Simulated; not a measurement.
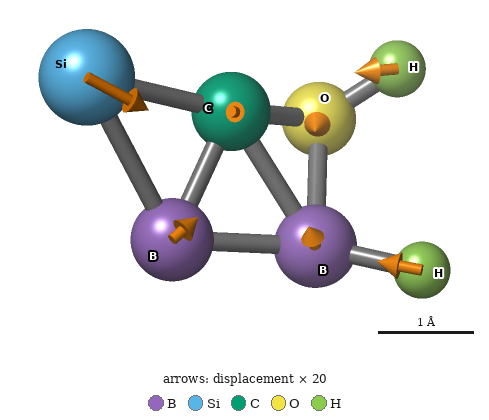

A relaxation of CH2B2OSi. The starting structure is drawn; orange arrows show the displacements, magnified 20 times. The two geometries are superimposed by the best rigid fit.

The picture is a ball-and-stick view, seen from a free direction.



These are results of RKS PBE0-D4/def2-TZVP, not measurements. Settings: force threshold 0.005 eV/Å; at most 200 steps.

Q: Which element moves most?

A: Silicon: up to 0.040 Å, against 0.024 Å for hydrogen.

Q: What happened in the run?

A: The energy falls by 4.35 kJ/mol in 6 accepted moves (7 points after the start). Largest force component: 0.73 eV/Å at the start, 0.0019 eV/Å at the end. The line search rejected the trial step at point 5 of the run, counted from 0. The Si atom moves most after the best rigid fit: 0.040 Å. By element the largest moves are Si 0.040 Å, H 0.024 Å, B 0.019 Å, O 0.019 Å, C 0.012 Å. Near-neighbour distances that change, for instance: B–Si 2.028 → 1.992 Å, C–Si 1.816 → 1.787 Å, C–O 1.503 → 1.477 Å, B–H 1.215 → 1.193 Å. Cost: 29 s on 2 threads of AMD EPYC 7R32, on a shared host.
